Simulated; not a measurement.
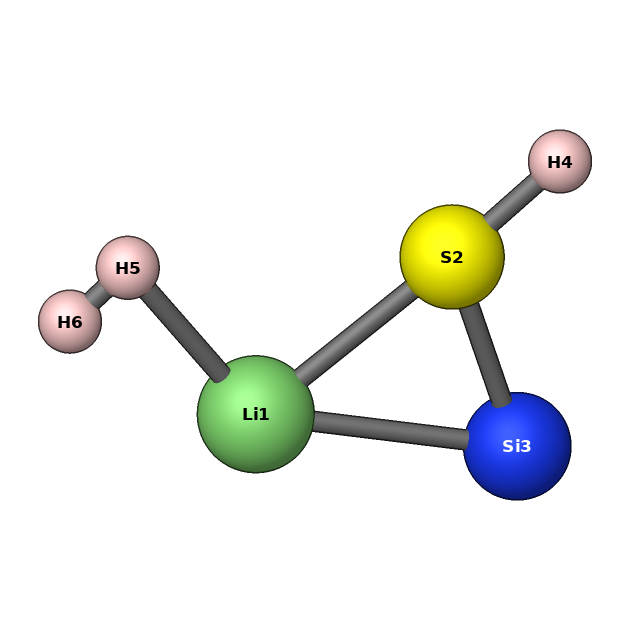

The questions are on Mulliken charges. The geometry was computed by an optimisation with PBE0-D4/def2-TZVP. No frequency run is at hand to confirm it as a minimum. Properties computed with RKS PBE0-D4/def2-TZVP.

### Which atom carries the highest charge (most positive or least negative)?

Li1 (0.54 e).

### And the lowest?

S2 (−0.43 e).

Give the Mulliken charges atom by atom.

```
atom  value (e)
 Li1       0.54
  S2      −0.43
 Si3      −0.30
  H4       0.14
  H5       0.06
  H6      −0.01
```

Mulliken values depend strongly on the basis set and can even reverse the polarity of a bond.

The PBE0-D4/def2-TZVP run behind this (6 atoms in its input) took 15 s on 2 threads of Arm Neoverse V1. The host was shared, so the time is rough. The program was a development build.
